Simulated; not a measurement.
## Run report: WSe, single-point calculation

WSe (Pm-3m, 2 atoms in the cell), computed with DFT r2SCAN+U, scalar-relativistic, plane waves, PAW, Ueff = 6.2 eV on W d.

The structure was built on a prototype by a generator; it need not be a known phase. The run did not end well. It belongs to a series of runs on one base structure; here: volume fm: 0.8 V/V0. Figures and captions count atoms from 1; the log counts them from 0 in places.

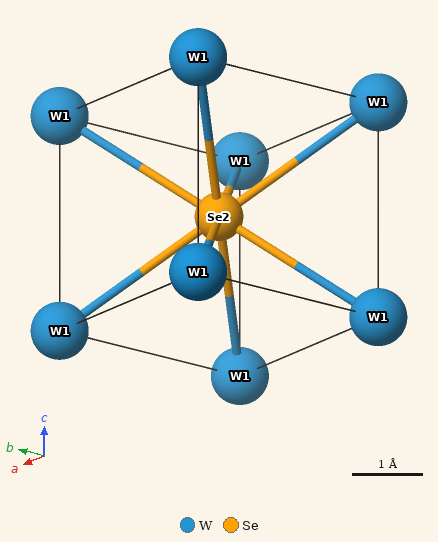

Figure 1. The input geometry (ball-and-stick view of the cell of the calculation, seen at an oblique angle; atoms are numbered from 1 in the order of the input). An atom can appear more than once, as a periodic image. Near neighbours in the periodic cell (some may lie outside the picture): W has 8 Se at 2.84 Å; Se has 8 W at 2.84 Å.

## Input file
```yaml
crystal:
  lattice:
    - [3.2835523316, 0.0, 0.0]
    - [0.0, 3.2835523316, 0.0]
    - [0.0, 0.0, 3.2835523316]
  atoms:
    - { symbol: W, position: [0.0, 0.0, 0.0], spin: 1.0 }
    - { symbol: Se, position: [0.5, 0.5, 0.5] }
basis:
  ecutwfc: 500
kpoints:
  mp_grid: { grid: [12, 12, 12] }
hamiltonian:
  xc: r2scan
  hubbard: { sites: [{ species: W, l: d, u_eff: 6.2 }] }
scf:
  occupations: { method: gaussian, width: 0.1 }
output:
  forces: true
  stress: true
  eigenvalues: true
  populations: true
magnetization:
  spin_polarized: true
```

Machine: 1 thread of Intel Xeon @ 2.50GHz (Skylake/Cascade Lake), 189 GiB of memory available, shared host.

Launch command:
```bash
dft run input.yaml --threads 1 --pin off --max-ram 2560MiB --backend cpu --events-out ev --progress --plain --runs-dir out
```

## Log
```
W: projections on atomic orbitals take those of the free atom [Kr 4d10 4f14] 5s2 5p6 5d4 6s2, of charge +0.00 (hamiltonian.pseudopotentials.projection_atoms); the dataset's partial waves leave at most 6.5e-5 of an orbital's norm unspanned inside its sphere
Se: projections on atomic orbitals take those of the free atom [Ar] 3d10 4s2 4p4, of charge +0.00 (hamiltonian.pseudopotentials.projection_atoms); the dataset's partial waves leave at most 2.3e-6 of an orbital's norm unspanned inside its sphere
Engine: dft, x86_64-unknown-linux-gnu
Pseudopotentials: kind: paw
Pseudopotential: W, paw, valence charge 14, recommended cutoff 500 eV (meta_gga), W.paw
Pseudopotential: Se, paw, valence charge 16, recommended cutoff 500 eV (meta_gga), Se.paw
Functional definition: r2SCAN
  parameter k0 = 0.174
  parameter k1 = 0.065
  parameter a1 = 4.9479
  exchange = r2scan_x(k0 = k0, k1 = k1, a1 = a1)
  correlation = r2scan_c
Crystal: 2 atoms, lattice volume = 35.402 Å³
Basis set: ecut = 500 eV, 895 PW (Γ), exchange–correlation on 96×96×96 points (64 copies of the dense FFT grid, shifted against one another)
Bands: 20, of which v1, the nominal top of the filled ones, is band 15 counted from 1 (14 counted from 0)
Symmetry: 48 space group operations
Space group: Pm-3m (ITA 221), of the structure as read, at distance tolerance 3.3e-5 Å
Magnetic group: BNS 221.92 (UNI 1594), of the structure as read, at distance tolerance 3.3e-5 Å
k-points: 84 of 1728
Non-local potential: W, projectors of the file, l = 0: 3, l = 1: 2, l = 2: 2, l = 3: 1
Non-local potential: Se, projectors of the file, l = 0: 2, l = 1: 2, l = 2: 3, l = 3: 1
PAW form: soft (Blöchl's): semilocal exchange-correlation on the pseudo side does not see the compensation charge
PAW frozen core: W, regenerated for the run's functional (the file was generated under x = pbe(κ = 0.804, μ = 0.2195149727645171), c = pbe(β = 0.06672455060314922))
PAW frozen core: Se, regenerated for the run's functional (the file was generated under x = pbe(κ = 0.804, μ = 0.2195149727645171), c = pbe(β = 0.06672455060314922))
PAW one-centre angular grid: W, 590 points (default); XC on 160 Gauss nodes
PAW one-centre angular grid: Se, 590 points (default); XC on 160 Gauss nodes
Initial density: superposition of atomic densities (chi_scale 0.1, normalization cell)
Starting moments: Σ|m| = 1 μB on 1 of 2 sites
Initial wavefunctions: pseudopotential atomic-orbital guess
Functional: x = r2scan, c = r2scan; τ floored in thin density (d = 2e-4 eV/Å³)
iter 1 solved again at ethr=8.56e-4 eV; its pass at ethr=3.10e-3 eV (dr2=2.57e-1 eV) is discarded
SCF iter   1: F=—  HF=-15865.986055 eV  |F-HF|=—  |Δ(HF+E_count)|=         —  Δρ=2.95e-2 (↑1.90e-2 ↓2.95e-2)  dr2=2.57e-1  dr2_τ=2.35e-2  dr2_m=1.46e-1  M=1.671 μB ∫|m|=1.737 μB  β_m=1.00  ethr=8.56e-4  ⟨swp⟩=1.0  Hψ=20035  notcnv=0
preconditioner: auto → none  [metal: Δε(μ)=0.010 eV  Ē_g=9.481 eV  σ=0.100 eV  W_gap=0.06  n_scr=6 (ndim 8)  ℏωp=21.6 eV  f_vac=0.000  D(μ)=1.50/eV (n_scr^D=18)  sad-step TF]
SCF iter   2: F=—  HF=-15866.801912 eV  |F-HF|=—  |Δ(HF+E_count)|=   8.16e-1  Δρ=1.55e-2 (↑9.78e-3 ↓1.55e-2)  dr2=6.05e-2  dr2_τ=5.02e-3  dr2_m=3.46e-2  M=1.889 μB ∫|m|=2.158 μB  β_m=1.00  ethr=8.56e-4  ⟨swp⟩=2.2  Hψ=5791  notcnv=0  κ⁻¹=1.0e0(r=1)
SCF iter   3: F=—  HF=-15867.227084 eV  |F-HF|=—  |Δ(HF+E_count)|=   4.25e-1  Δρ=7.54e-3 (↑7.54e-3 ↓7.25e-3)  dr2=1.15e-2  dr2_τ=2.21e-3  dr2_m=1.23e-2  M=1.992 μB ∫|m|=2.432 μB  β_m=1.00  ethr=2.02e-4  ⟨swp⟩=2.3  Hψ=7147  notcnv=0  defer=75  κ⁻¹=1.3e-2(r=2)
SCF iter   4: F=—  HF=-15867.493272 eV  |F-HF|=—  |Δ(HF+E_count)|=   2.66e-1  Δρ=3.80e-3 (↑3.80e-3 ↓3.21e-3)  dr2=1.21e-3  dr2_τ=3.16e-4  dr2_m=3.64e-3  M=2.025 μB ∫|m|=2.586 μB  β_m=1.00  ethr=3.84e-5  ⟨swp⟩=2.1  Hψ=6504  notcnv=0  defer=89  κ⁻¹=2.0e-3(r=3)
SCF iter   5: F=—  HF=-15867.644974 eV  |F-HF|=—  |Δ(HF+E_count)|=   1.52e-1  Δρ=3.95e-3 (↑3.95e-3 ↓1.53e-3)  dr2=6.22e-3  dr2_τ=2.34e-4  dr2_m=1.86e-3  M=2.037 μB ∫|m|=2.688 μB  β_m=1.20  ethr=4.03e-6  ⟨swp⟩=2.2  Hψ=6629  notcnv=0  defer=89
Mixer restart at iter 5: flushing history
spin-set hold released at iteration 5 (site moments contracting): the magnetisation degrees of freedom join the quasi-Newton model from the next iteration; the mixer history was flushed
SCF iter   6: F=—  HF=-15867.735332 eV  |F-HF|=—  |Δ(HF+E_count)|=   9.04e-2  Δρ=2.46e-3 (↑2.46e-3 ↓1.15e-3)  dr2=3.74e-3  dr2_τ=8.92e-5  dr2_m=4.10e-4  M=2.048 μB ∫|m|=2.761 μB  β_m=1.20  ethr=4.03e-6  ⟨swp⟩=2.6  Hψ=6741  notcnv=0  defer=87  κ⁻¹=1.0e0(r=1)
SCF iter   7: F=—  HF=-15867.864446 eV  |F-HF|=—  |Δ(HF+E_count)|=   1.29e-1  Δρ=1.32e-3 (↑1.27e-3 ↓1.32e-3)  dr2=7.84e-4  dr2_τ=4.33e-5  dr2_m=1.11e-4  M=2.080 μB ∫|m|=2.938 μB  β_m=1.20  ethr=4.03e-6  ⟨swp⟩=3.1  Hψ=7402  notcnv=0  defer=89  κ⁻¹=3.3e-3(r=2)
SCF iter   8: F=—  HF=-15867.866441 eV  |F-HF|=—  |Δ(HF+E_count)|=   1.99e-3  Δρ=1.06e-3 (↑1.06e-3 ↓6.11e-4)  dr2=2.12e-4  dr2_τ=2.32e-5  dr2_m=6.45e-5  M=2.083 μB ∫|m|=2.920 μB  β_m=1.20  ethr=2.61e-6  ⟨swp⟩=2.1  Hψ=5513  notcnv=0  defer=88  κ⁻¹=1.5e-3(r=3)
SCF iter   9: F=—  HF=-15867.868537 eV  |F-HF|=—  |Δ(HF+E_count)|=   2.10e-3  Δρ=6.04e-4 (↑6.04e-4 ↓4.65e-4)  dr2=1.10e-4  dr2_τ=3.32e-6  dr2_m=3.80e-6  M=2.089 μB ∫|m|=2.934 μB  β_m=1.20  ethr=7.06e-7  ⟨swp⟩=2.0  Hψ=4778  notcnv=0  defer=88  κ⁻¹=1.1e-3(r=4)
SCF iter  10: F=—  HF=-15867.869775 eV  |F-HF|=—  |Δ(HF+E_count)|=   1.24e-3  Δρ=3.57e-4 (↑3.57e-4 ↓2.24e-4)  dr2=3.23e-5  dr2_τ=1.46e-6  dr2_m=8.74e-6  M=2.094 μB ∫|m|=2.935 μB  β_m=1.20  ethr=3.65e-7  ⟨swp⟩=2.1  Hψ=5034  notcnv=0  defer=88  κ⁻¹=9.9e-5(r=5)
SCF iter  11: F=—  HF=-15867.869931 eV  |F-HF|=—  |Δ(HF+E_count)|=   1.56e-4  Δρ=1.79e-4 (↑1.79e-4 ↓1.66e-4)  dr2=1.17e-5  dr2_τ=9.65e-7  dr2_m=3.78e-6  M=2.094 μB ∫|m|=2.941 μB  β_m=1.20  ethr=1.08e-7  ⟨swp⟩=2.1  Hψ=6007  notcnv=0  defer=95  κ⁻¹=8.3e-5(r=6)
SCF iter  12: F=—  HF=-15867.869963 eV  |F-HF|=—  |Δ(HF+E_count)|=   3.21e-5  Δρ=5.29e-5 (↑4.22e-5 ↓5.29e-5)  dr2=9.09e-7  dr2_τ=7.48e-8  dr2_m=4.38e-7  M=2.093 μB ∫|m|=2.938 μB  β_m=1.20  ethr=3.90e-8  ⟨swp⟩=2.4  Hψ=5966  notcnv=0  defer=95  κ⁻¹=2.3e-5(r=7)
SCF iter  13: F=—  HF=-15867.869975 eV  |F-HF|=—  |Δ(HF+E_count)|=   1.21e-5  Δρ=2.72e-5 (↑2.72e-5 ↓2.37e-5)  dr2=2.56e-7  dr2_τ=9.46e-9  dr2_m=9.07e-8  M=2.091 μB ∫|m|=2.935 μB  β_m=1.20  ethr=3.03e-9  ⟨swp⟩=2.3  Hψ=5840  notcnv=0  defer=95  κ⁻¹=6.6e-6(r=8)
SCF iter  14: F=—  HF=-15867.869982 eV  |F-HF|=—  |Δ(HF+E_count)|=   6.03e-6  Δρ=2.25e-5 (↑9.77e-6 ↓2.25e-5)  dr2=1.29e-7  dr2_τ=1.04e-8  dr2_m=4.54e-8  M=2.091 μB ∫|m|=2.935 μB  β_m=1.20  ethr=3.33e-10  ⟨swp⟩=8.0  Hψ=15412  notcnv=0  κ⁻¹=2.4e-6(r=8)
SCF iter  15: F=—  HF=-15867.869987 eV  |F-HF|=—  |Δ(HF+E_count)|=   5.44e-6  Δρ=1.44e-5 (↑1.08e-5 ↓1.44e-5)  dr2=1.13e-7  dr2_τ=3.53e-9  dr2_m=1.31e-8  M=2.089 μB ∫|m|=2.933 μB  β_m=1.20  ethr=3.33e-10  ⟨swp⟩=6.1  Hψ=15383  notcnv=0  κ⁻¹=3.8e-5(r=8)
SCF iter  16: F=-15867.869988 eV  HF=-15867.869988 eV  |F-HF|=7.53e-8  |Δ(HF+E_count)|=   1.04e-6  Δρ=8.19e-6 (↑8.19e-6 ↓8.00e-6)  dr2=4.29e-8  dr2_τ=1.03e-9  dr2_m=3.27e-10  M=2.088 μB ∫|m|=2.932 μB  ethr=3.33e-10  ⟨swp⟩=5.8  Hψ=13927  notcnv=0
SCF 1 converged in 16 iterations: F = -15867.869988 eV  dr2 = 4.29e-8
  greatest PAW one-centre occupation: 1.000 electrons in one spin orbital (limit 2), on the Se atom at site 1 (counted from 0), in its partial waves of l = 2
```

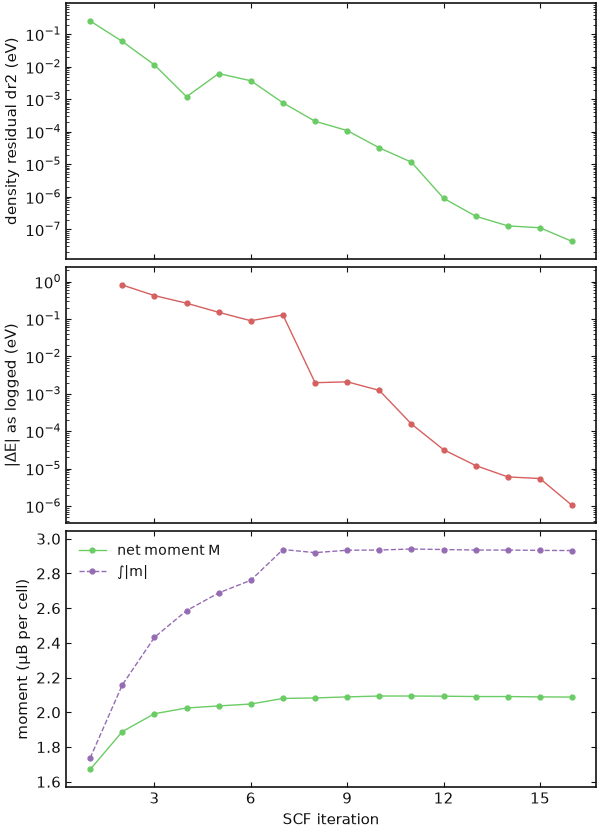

Figure 2. Convergence of the self-consistent field: density residual dr2, size of the energy change and magnetic moment against the SCF iteration. The run ended after 16 iterations. The net moment goes from 1.7 to 2.1 μB per cell.

```
Symmetry: 16 space group operations
k-points: 196 of 1728
Initial density: read from a saved state, or passed on in memory by an earlier SCF of this step, an earlier step, the calling program or the single point that the run made first
Starting moments: Σ|m| = 1 μB on 1 of 2 sites; this step starts from the density that it was given
Initial wavefunctions: those read from a saved state, or passed on in memory by an earlier step or the calling program
```

## What the run reported

- outcome: stopped at the time limit
- space group (tolerance 0.01 Å): Pm-3m (221)
- wall time: 83 s
- peak memory: 0.78 GiB

The run was cut off by its time limit, so the output is incomplete. The electronic state found may not be the lowest one.
